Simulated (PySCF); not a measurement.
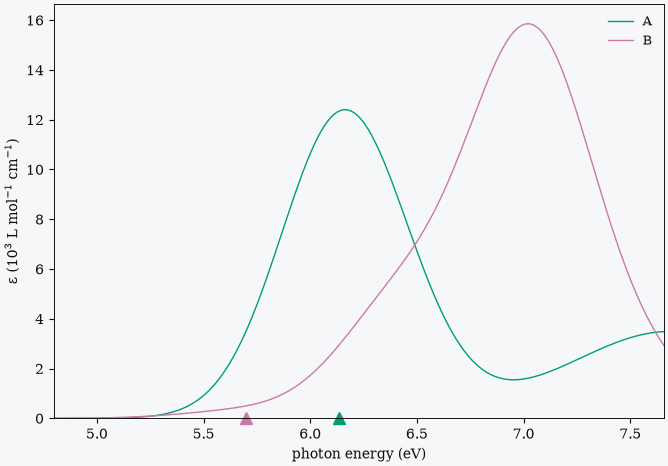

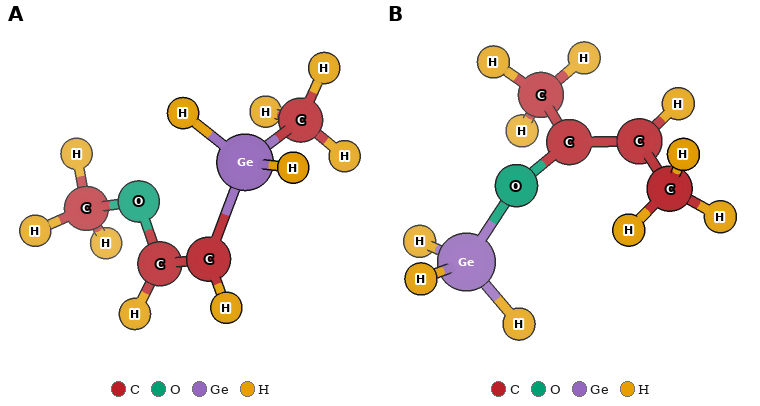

Related molecules: A is C₄H₁₀GeO, SMILES CO/C=[CH]\[GeH2][CH3], singlet; B is C₄H₁₀GeO, SMILES C/C=C(/C)[O][GeH3], singlet. Vertical TDDFT absorption, CAM-B3LYP/def2-SVPD, PySCF, at a GFN2-xTB geometry (no frequency check); Gaussians of 1/e half-width 0.40 eV, triangles mark S1, and the range ends where the computed states of one molecule run out.

> How does the lowest singlet move?

A: 6.13 eV (f = 0.275, mainly HOMO → LUMO (91 %)); B: 5.70 eV (f = 0.008, mainly HOMO → LUMO (71 %)). From A to B it shifts 0.44 eV to the red, but one of these states is bright and the other nearly dark, so it isn't one band that moves.

> And the brightest state of each within the range drawn?

A: S1 at 6.13 eV, f = 0.27; B: S5 at 7.03 eV, f = 0.32.

Limits of at least one run: core orbitals are frozen in the response; one conformer of a flexible molecule; the tight-binding geometry is rougher than a DFT one and adds to the error.

Timing: of two timed runs behind this (TDDFT CAM-B3LYP/def2-SVPD; inputs of 16 atoms), the shorter took 84 s of wall time and the longer 2.2 min, on one thread of Arm Neoverse N1 or Intel Xeon at 2.5 GHz. The hosts were shared, so the times are rough.
